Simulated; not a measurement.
# Single-point calculation, with input and output: CHFO$_{3}$Si

System: CHFO$_{3}$Si.
Method: RKS SVWN5/aug-cc-pVDZ.

The geometry comes from this level: PBE0-D4/def2-TZVP.

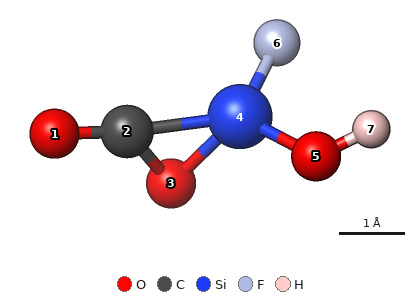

Fig. 1: The structure as given in the input (ball-and-stick view, seen at a tilt; atoms are numbered from 1 in the order of the input).

Input
```yaml
crystal:
  periodic: [false, false, false]
  atoms:
    - {symbol: O, position_ang: [0.907501, -2.075856, 1.401737]}
    - {symbol: C, position_ang: [0.424286, -1.161912, 0.850054]}
    - {symbol: O, position_ang: [-0.957848, -0.966643, 0.497814]}
    - {symbol: Si, position_ang: [-0.080230, 0.334802, -0.010614]}
    - {symbol: O, position_ang: [0.028059, 0.598683, -1.590635]}
    - {symbol: F, position_ang: [-0.327313, 1.705224, 0.730284]}
    - {symbol: H, position_ang: [0.066744, 1.497602, -1.924342]}
basis:
  gaussian: {orbitals: aug-cc-pVDZ}
hamiltonian: {xc: {name: SVWN5}}
scf: {max_iter: 3}
output: {forces: true}
```

Launch command:
```bash
dft run in.yaml --threads 4 --pin off --events-out ev --progress --plain --max-ram 10444MiB
```

The program's output
```
Error: invalid value for `basis.gaussian`: such a run doesn't read scf.max_iter; remove what it names
```

What the run reported

```csv
quantity,value
outcome,refused by the program
hardware,"4 threads of Intel Xeon, 15 GiB of memory available, shared host"
```

What went wrong

A setting was made wrong on purpose: key. The program refused the input: “invalid value for `basis.gaussian`: such a run doesn't read scf.max_iter; remove what it names”

The run behind this (7 atoms in its input) lasted 0.05 s of wall time on 4 threads of Intel Xeon 6975P-C. The machine was shared, so the time is rough. The program was a development build.
